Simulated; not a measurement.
Consider Be chain started as a strip of triangles.

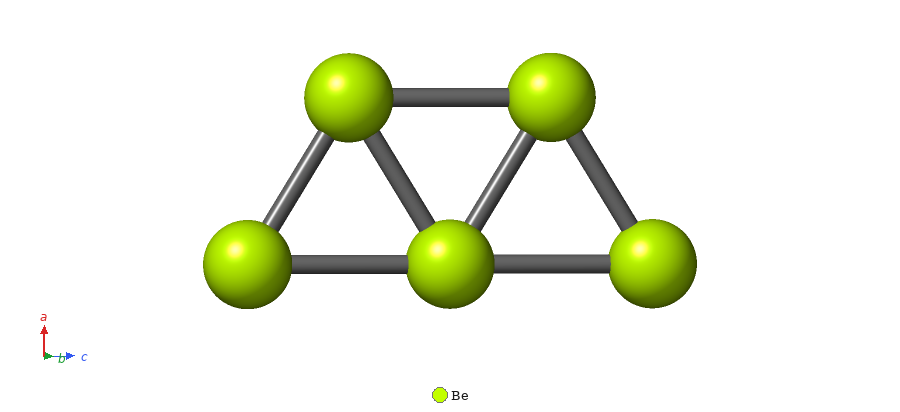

The structure (beryllium green). 1×1×2 cells are drawn. Some periodic images of atoms are drawn too.

The cell holds 2 atoms: 2 Be. Its edges and angles: a = 9.000 Å, b = 7.500 Å, c = 2.156 Å, α = 90.0°, β = 90.0°, γ = 90.0°. Vacuum lies along a and b. The structure's axis is c.

```xyz
2
Lattice="9.0000 0.0000 0.0000 0.0000 7.5000 0.0000 0.0000 0.0000 2.1564" Properties=species:S:1:pos:R:3
Be    3.6233    3.7500    0.0000
Be    5.3767    3.7500    1.0782
```

Method: DFT PBEsol, plane waves, PAW; channels and complex bands of a perfect chain. Settings: cutoff 420 eV, 1×1×38 k-mesh, smearing width 0.05 eV.

Q: Give the electronic bands at this level of theory.

An even count of 4 valence electrons could fill 2 bands, but bands overlap in energy here, so the system is a metal. Of the bands kept, 2 cross the Fermi level on this path.

Electronic bands along the path, in eV, zero at the Fermi level:

```csv
point,band 1,band 2,band 3,band 4,band 5,band 6
Γ,-5.70,-1.68,-0.50,0.37,3.18,4.13
Z,-0.84,-0.84,6.08,6.08,6.90,6.90
```

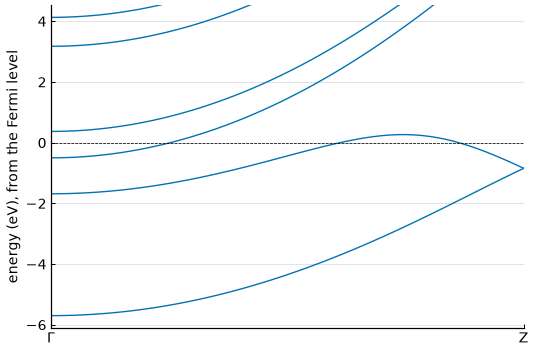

Electronic bands along the path.

Measured cost: 10 s on 4 threads of Intel Xeon 6975P-C (Granite Rapids), shared host (SCF, transmission, bands and DOS, PBEsol, Be, 2 atoms, k-mesh 1×1×38, cutoff 420 eV).

[Logs are printed without paths, hosts, clocks, repeated set-up lines and the standing remarks that a program may print on its own settings, such as how far it seeks lower states.]

[Hosts, paths, dates, database ids (printed as entryN), source tags and the programs' standing remarks are cut or masked in the printed files.]
